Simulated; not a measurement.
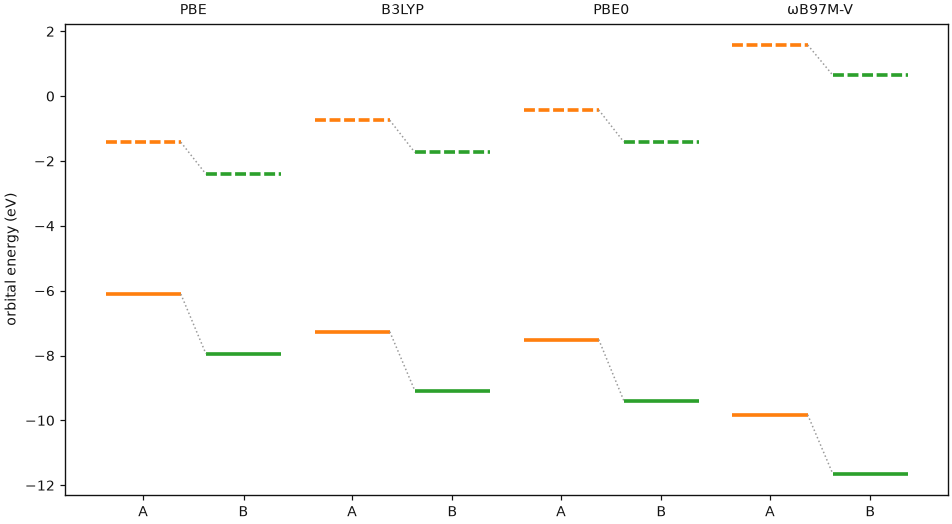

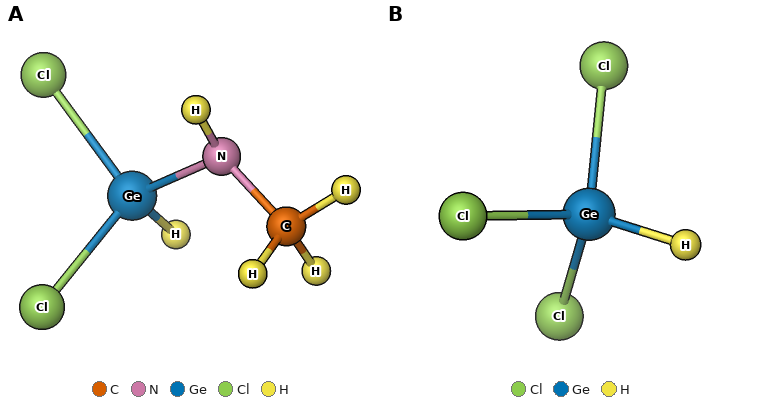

One change: A, CH₅Cl₂GeN (SMILES C[NH][GeH]([Cl])[Cl]), becomes B, GeHCl₃ (SMILES [Cl][GeH]([Cl])[Cl]). CH₄N (bound through N) on Ge is replaced by Cl. HOMO (solid) and LUMO (dashed) computed in def2-TZVPP at PBE0-D4/def2-TZVP geometries, both minima by their frequencies, gas phase. Empty levels above zero depend strongly on the basis.

> What does the change do to HOMO and LUMO?

PBE: the HOMO falls by 1.84 eV, the LUMO falls by 0.98 eV, and the separation goes from 4.69 to 5.54 eV. B3LYP: the HOMO falls by 1.82 eV, the LUMO falls by 0.99 eV, and the separation goes from 6.52 to 7.35 eV. PBE0: the HOMO falls by 1.89 eV, the LUMO falls by 0.99 eV, and the separation goes from 7.08 to 7.98 eV. ωB97M-V: the HOMO falls by 1.82 eV, the LUMO falls by 0.93 eV, and the separation goes from 11.41 to 12.29 eV.

> Do the functionals agree on the effect?

They agree on the direction for both levels; the HOMO shift lies between −1.89 and −1.82 eV and the LUMO shift between −0.99 and −0.93 eV, while the separations themselves differ by up to 6.8 eV between functionals.

Caveats: one conformer of each flexible molecule.
